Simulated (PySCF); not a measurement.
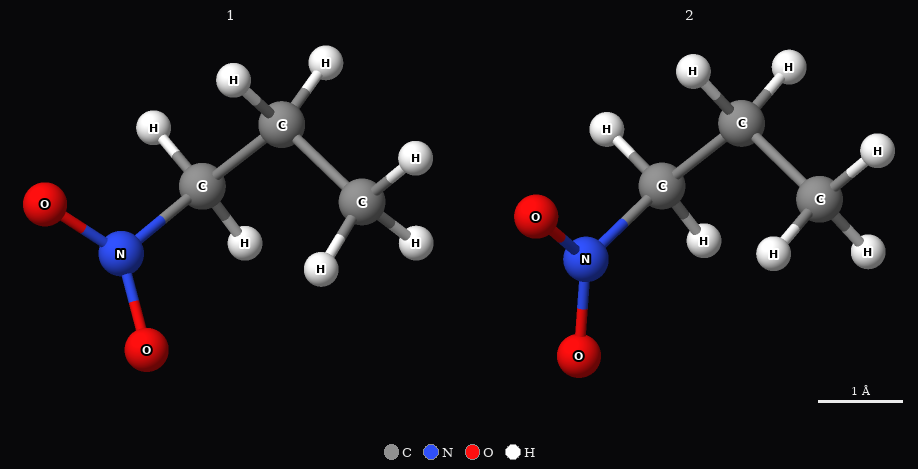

Two geometries of C3H7NO2, drawn at one scale. One is the start of a relaxation, the other its converged end. The picture is a ball-and-stick view, seen at a tilt.

The calculation used PBE0-D3(BJ)/def2-TZVP geometry optimisation, gas phase (PySCF). 

Which of the two is the end point?

Structure 2 is the relaxed one. The start comes from GFN2-xTB. Its atoms were then displaced at random by about 0.01 Å. The largest move after the best rigid fit is that of an O atom, 0.64 Å. Largest moves by element: O 0.64 Å, H 0.28 Å, N 0.10 Å, C 0.09 Å. Some distances before and after: C–C 1.491 → 1.518 Å, N–O 1.188 → 1.210 Å, C–H 1.109 → 1.093 Å, C–H 1.076 → 1.088 Å. Bond angles that change, for instance: C–C–H 113.4° → 111.3°. Among other motions, groups turn about C–N by about 30°. Over 14 geometry steps the energy falls by 10.2 kJ/mol.

Time and hardware: the PBE0-D3(BJ)/def2-TZVP geometry optimisation behind this (13 atoms in its input) took 4.9 min of wall time on one thread of Arm Neoverse V1, with a peak memory of 1.2 GiB. The host was shared with other jobs.
